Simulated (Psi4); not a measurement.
## AlNH3: single-point calculation

AlNH3, multiplicity 2, computed with r2SCAN/6-31G*, UKS (Psi4 1.11).

The geometry comes from this level: PBE0-D4/def2-TZVP.

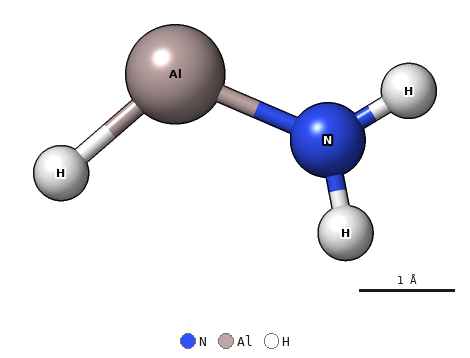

**Figure 1.** The structure (ball-and-stick view, seen on its broad side). Sticks mark near contacts. Bond lengths as drawn: Al–H 1.60 Å, Al–N 1.77 Å and H–N 1.01 Å.

### The input (input.dat)
```
memory 1.6 GB

molecule geom {
  0 2
  N     -0.116600    -0.660800     0.175100
  Al     0.836600     0.833900     0.120800
  H      0.148500    -1.505300     0.655500
  H     -1.010300    -0.782800    -0.277400
  H      0.191800     2.041400    -0.715400
  symmetry c1
}

set basis 6-31G*
set reference uks
set scf_type df
set damping_percentage 30

E, wfn = energy('r2scan', return_wfn=True)
```

Launched with:
```bash
psi4 input.dat output.dat -n 1
```

### Output
```
Psi4 1.11 release

   => Loading Basis Set <=

    Name: 6-31G*
    Role: ORBITAL
    Keyword: BASIS

         ---------------------------------------------------------
                                   SCF
                              UKS Reference
                        1 Threads,   1525 MiB Core
         ---------------------------------------------------------

  ==> Geometry <==

    Molecular point group: c1
    Full point group: C1

    Geometry (in Angstrom), charge = 0, multiplicity = 2:

       Center              X                  Y                   Z               Mass
    ------------   -----------------  -----------------  -----------------  -----------------
         N           -0.577077949043    -0.956155784408     0.053045872717    14.003074004430
         AL           0.376122050957     0.538544215592    -0.001254127283    26.981538530000
         H           -0.311977949043    -1.800655784408     0.533445872717     1.007825032230
         H           -1.470777949043    -1.078155784408    -0.399454127283     1.007825032230
         H           -0.268677949043     1.746044215592    -0.837454127283     1.007825032230

  Running in c1 symmetry.

  Rotational constants: A =      5.08033  B =      0.45751  C =      0.41972 [cm^-1]
  Rotational constants: A = 152304.41913  B =  13715.89504  C =  12582.74593 [MHz]
  Nuclear repulsion =   46.235092034097001

  Charge       = 0
  Multiplicity = 2
  Electrons    = 23
  Nalpha       = 12
  Nbeta        = 11

  ==> Algorithm <==

  SCF Algorithm Type is DF.
  DIIS enabled.
  MOM disabled.
  Fractional occupation disabled.
  Guess Type is SAD.
  Energy threshold   = 1.00e-06
  Density threshold  = 1.00e-06
  Integral threshold = 1.00e-12

  ==> Primary Basis <==

  Basis Set: 6-31G*
    Blend: 6-31G*
    Number of shells: 20
    Number of basis functions: 40
    Number of Cartesian functions: 40
    Spherical Harmonics?: false
    Max angular momentum: 2

  ==> DFT Potential <==

   => LibXC <=

    Version 7.1.2

   => Composite Functional: R2SCAN <=

    r2SCAN Meta-GGA XC Functional  (0.1021/acs.jpclett.0c02405)

    Deriv               =              1
    GGA                 =           TRUE
    Meta                =           TRUE

    Exchange Hybrid     =          FALSE
    MP2 Hybrid          =          FALSE

   => Exchange Functionals <=

    1.0000   XC_MGGA_X_R2SCAN

   => Correlation Functionals <=

    1.0000   XC_MGGA_C_R2SCAN

   => LibXC Density Thresholds  <==

    XC_MGGA_C_R2SCAN:  1.00E-15
    XC_MGGA_X_R2SCAN:  1.00E-11

   => Molecular Quadrature <=

    Radial Scheme          =       TREUTLER
    Pruning Scheme         =           NONE
    Nuclear Scheme         =       TREUTLER

    Blocking Scheme        =         OCTREE
    BS radius alpha        =              1
    Pruning alpha          =              1
    Radial Points          =             75
    Spherical Points       =            302
    Total Points           =         109414
    Total Blocks           =            873
    Max Points             =            256
    Max Functions          =             40
    Weights Tolerance      =       1.00E-15

   => Loading Basis Set <=

    Name: (6-31G* AUX)
    Role: JKFIT
    Keyword: DF_BASIS_SCF

  ==> Integral Setup <==

  DFHelper Memory: AOs need 0.004 GiB; user supplied 0.822 GiB.
  SCF_SUBTYPE=INCORE selected. In-core MEM_DF algorithm will be used.
  Using in-core AOs.

  ==> MemDFJK: Density-Fitted J/K Matrices <==

    J tasked:                   Yes
    K tasked:                    No
    wK tasked:                   No
    Memory [MiB]:               842
    Algorithm:                 Core
    Schwarz Cutoff:           1E-12
    Mask sparsity (%):       0.1250
    Fitting Condition:        1E-10

   => Auxiliary Basis Set <=

  Basis Set: (6-31G* AUX)
    Blend: CC-PVDZ-JKFIT
    Number of shells: 87
    Number of basis functions: 286
    Number of Cartesian functions: 286
    Spherical Harmonics?: false
    Max angular momentum: 3

  Cached 100.0% of DFT collocation blocks in 0.295 [GiB].

  Minimum eigenvalue in the overlap matrix is 1.0451877368E-02.
  Reciprocal condition number of the overlap matrix is 1.8046874506E-03.
    Using symmetric orthogonalization.

  ==> Pre-Iterations <==

  SCF Guess: Superposition of Atomic Densities via on-the-fly atomic UHF (no occupation information).

   -------------------------
    Irrep   Nso     Nmo
   -------------------------
     A         40      40
   -------------------------
    Total      40      40
   -------------------------

  ==> Iterations <==

                           Total Energy        Delta E     RMS |[F,P]|

   @DF-UKS iter SAD:  -298.39363464283525   -2.98394e+02   0.00000e+00
   @DF-UKS iter   1:  -298.56232846405624   -1.68694e-01   2.11669e-02 ADIIS/DIIS
   @DF-UKS iter   2:  -296.92588339295509    1.63645e+00   3.85956e-02 ADIIS/DIIS/DAMP=30%
   @DF-UKS iter   3:  -297.26331137188248   -3.37428e-01   3.59866e-03 ADIIS/DIIS/DAMP=30%
   @DF-UKS iter   4:  -298.51896437432214   -1.25565e+00   1.20769e-02 ADIIS/DIIS/DAMP=30%
   @DF-UKS iter   5:  -298.61258325135253   -9.36189e-02   5.27793e-03 ADIIS/DIIS/DAMP=30%
   @DF-UKS iter   6:  -298.69273587756686   -8.01526e-02   2.98221e-03 ADIIS/DIIS/DAMP=30%
   @DF-UKS iter   7:  -298.82051115830654   -1.27775e-01   2.18901e-03 ADIIS/DIIS/DAMP=30%
   @DF-UKS iter   8:  -298.83737488032500   -1.68637e-02   1.34287e-03 ADIIS/DIIS/DAMP=30%
   @DF-UKS iter   9:  -298.84656359862714   -9.18872e-03   3.96091e-04 ADIIS/DIIS/DAMP=30%
   @DF-UKS iter  10:  -298.87140364539033   -2.48400e-02   2.87078e-04 ADIIS/DIIS/DAMP=30%
   @DF-UKS iter  11:  -298.87489377498554   -3.49013e-03   7.93218e-05 DIIS/DAMP=30%
   @DF-UKS iter  12:  -298.88044780160470   -5.55403e-03   2.93241e-05 DIIS/DAMP=30%
   @DF-UKS iter  13:  -298.88310647637343   -2.65867e-03   2.90369e-05 DIIS/DAMP=30%
   @DF-UKS iter  14:  -298.88335657457321   -2.50098e-04   1.11161e-05 DIIS/DAMP=30%
   @DF-UKS iter  15:  -298.88384633070768   -4.89756e-04   8.35003e-06 DIIS/DAMP=30%
   @DF-UKS iter  16:  -298.88397343834708   -1.27108e-04   5.84903e-06 DIIS/DAMP=30%
   @DF-UKS iter  17:  -298.88399453120718   -2.10929e-05   2.41122e-06 DIIS/DAMP=30%
   @DF-UKS iter  18:  -298.88409225627311   -9.77251e-05   2.12283e-06 DIIS/DAMP=30%
   @DF-UKS iter  19:  -298.88410305436332   -1.07981e-05   1.30486e-06 DIIS/DAMP=30%
   @DF-UKS iter  20:  -298.88410197941118    1.07495e-06   3.34555e-07 DIIS/DAMP=30%
   @DF-UKS iter  21:  -298.88413024444128   -2.82650e-05   3.18459e-07 DIIS/DAMP=30%
   @DF-UKS iter  22:  -298.88412806557449    2.17887e-06   3.62173e-08 DIIS/DAMP=30%
   @DF-UKS iter  23:  -298.88413268995316   -4.62438e-06   1.74679e-07 DIIS/DAMP=30%
   @DF-UKS iter  24:  -298.88414001545891   -7.32551e-06   1.21225e-07 DIIS/DAMP=30%
   @DF-UKS iter  25:  -298.88414112875148   -1.11329e-06   9.26591e-08 DIIS/DAMP=30%
   @DF-UKS iter  26:  -298.88414176777241   -6.39021e-07   4.69754e-08 DIIS/DAMP=30%
  Energy and wave function converged.

  ==> Post-Iterations <==

   Electrons on quadrature grid:
      Nalpha   =   11.9999965837 ; deviation = -3.416e-06
      Nbeta    =   10.9999974900 ; deviation = -2.510e-06
      Ntotal   =   22.9999940738 ; deviation = -5.926e-06

   @Spin Contamination Metric:   4.082166370E-03
   @S^2 Expected:                7.500000000E-01
   @S^2 Observed:                7.540821664E-01
   @S   Expected:                5.000000000E-01
   @S   Observed:                5.000000000E-01

    Orbital Energies [Eh]
    ---------------------

    Alpha Occupied:

       1A    -55.761249     2A    -14.153878     3A     -4.059519
       4A     -2.600646     5A     -2.597583     6A     -2.593998
       7A     -0.792458     8A     -0.445407     9A     -0.400028
      10A     -0.304439    11A     -0.229178    12A     -0.172603

    Alpha Virtual:

      13A     -0.050657    14A      0.018970    15A      0.087933
      16A      0.130422    17A      0.137109    18A      0.159737
      19A      0.205187    20A      0.231003    21A      0.302333
      22A      0.446536    23A      0.453413    24A      0.507888
      25A      0.584319    26A      0.709443    27A      0.765248
      28A      0.853765    29A      0.914412    30A      0.932392
      31A      1.014372    32A      1.075598    33A      1.131685
      34A      1.682366    35A      1.855247    36A      2.122113
      37A      2.184767    38A      2.318880    39A      2.414489
      40A      3.728041

    Beta Occupied:

       1A    -55.758986     2A    -14.153419     3A     -4.057262
       4A     -2.598183     5A     -2.592273     6A     -2.591441
       7A     -0.791903     8A     -0.443761     9A     -0.389669
      10A     -0.289035    11A     -0.229240

    Beta Virtual:

      12A     -0.084794    13A     -0.019674    14A      0.037578
      15A      0.114427    16A      0.144279    17A      0.158513
      18A      0.176871    19A      0.227642    20A      0.257447
      21A      0.327884    22A      0.486130    23A      0.489308
      24A      0.533529    25A      0.615375    26A      0.718261
      27A      0.767279    28A      0.873514    29A      0.920657
      30A      0.940085    31A      1.024629    32A      1.092708
      33A      1.150733    34A      1.682399    35A      1.858088
      36A      2.125047    37A      2.187093    38A      2.326259
      39A      2.420960    40A      3.732543

    Final Occupation by Irrep:
              A
    DOCC [    11 ]
    SOCC [     1 ]
    NA   [    12 ]
    NB   [    11 ]

  @DF-UKS Final Energy:  -298.88414176777241

   => Energetics <=

    Nuclear Repulsion Energy =             46.2350920340970006
    One-Electron Energy =                -505.1499213293072899
    Two-Electron Energy =                 186.6471449117940438
    DFT Exchange-Correlation Energy =     -26.6164573843561776
    Empirical Dispersion Energy =           0.0000000000000000
    VV10 Nonlocal Energy =                  0.0000000000000000
    Total Energy =                       -298.8841417677724053

  UHF NO Occupations:
  HONO-2 :   10  A 1.9991579
  HONO-1 :   11  A 1.9988840
  HONO-0 :   12  A 1.0000000
  LUNO+0 :   13  A 0.0011160
  LUNO+1 :   14  A 0.0008421
  LUNO+2 :   15  A 0.0000696
  LUNO+3 :   16  A 0.0000074

Computation Completed

Properties will be evaluated at   0.000000,   0.000000,   0.000000 [a0]

Properties computed using the SCF density matrix

 Multipole Moments:

 ------------------------------------------------------------------------------------
     Multipole            Electronic (a.u.)      Nuclear  (a.u.)        Total (a.u.)
 ------------------------------------------------------------------------------------

 L = 1.  Multiply by 2.5417464519 to convert [e a0] to [Debye]
 Dipole X            :          2.0754371           -2.2703034           -0.1948664
 Dipole Y            :          1.0200789           -1.5586141           -0.5385352
 Dipole Z            :          0.7610520           -0.6584655            0.1025865
 Magnitude           :                                                    0.5818222

 ------------------------------------------------------------------------------------

	total time  =         10 seconds =       0.17 minutes

    Psi4 run time: 0:00:09.91
```

### Results in brief

- outcome: converged
- total energy: −298.884142 hartree
- basis functions: 40
- ⟨S²⟩: 0.754
- dipole moment: 1.48 D
- hardware: 1 thread of Intel Xeon (Granite Rapids), 16 GiB of memory available, shared host
- wall time: 11 s
- peak memory: 0.51 GiB
